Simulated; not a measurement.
# Rb on Pt(100): the work function

The potential energy of an electron, averaged over planes parallel to the surface, for a clean slab of Pt(100) and one with Rb on its upper face (PBE). Zero is each slab's Fermi level.

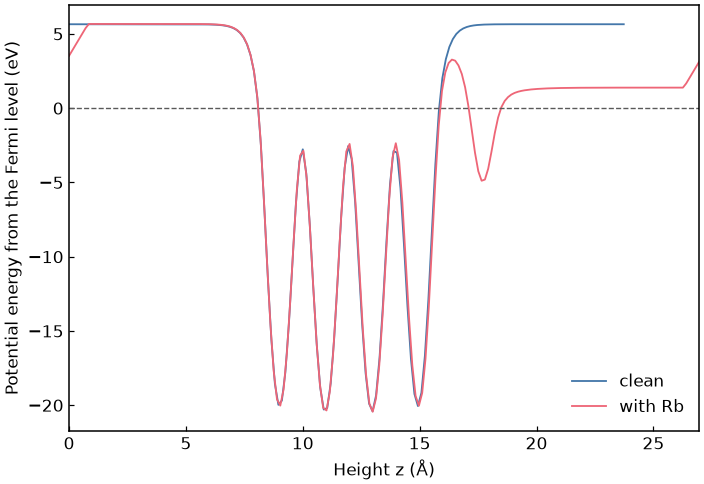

There is one Rb atom to 30.7 Å² of surface. Rb lowers the work function of the covered face from 5.65 to 1.38 eV; the bare lower face of the same slab stays at 5.66 eV. A drop means that the layer carries a dipole with its positive end outwards, of 0.72 e Å for each adsorbate. The slopes at the cell's edges are the counter-step of the dipole correction.

Unless a measurement is named, the values are calculated.

What the underlying runs cost (PBE, cutoff 420 eV), all on 4 threads of Arm Neoverse V2, shared host:

| run | formula | atoms | k-mesh | wall time |
| --- | --- | --- | --- | --- |
| relaxation of atoms | Pt | 4 | 11×11×1 | 12 s |
| relaxation of atoms and DOS | RbPt16 | 17 | 6×6×1 | 4.7 min |
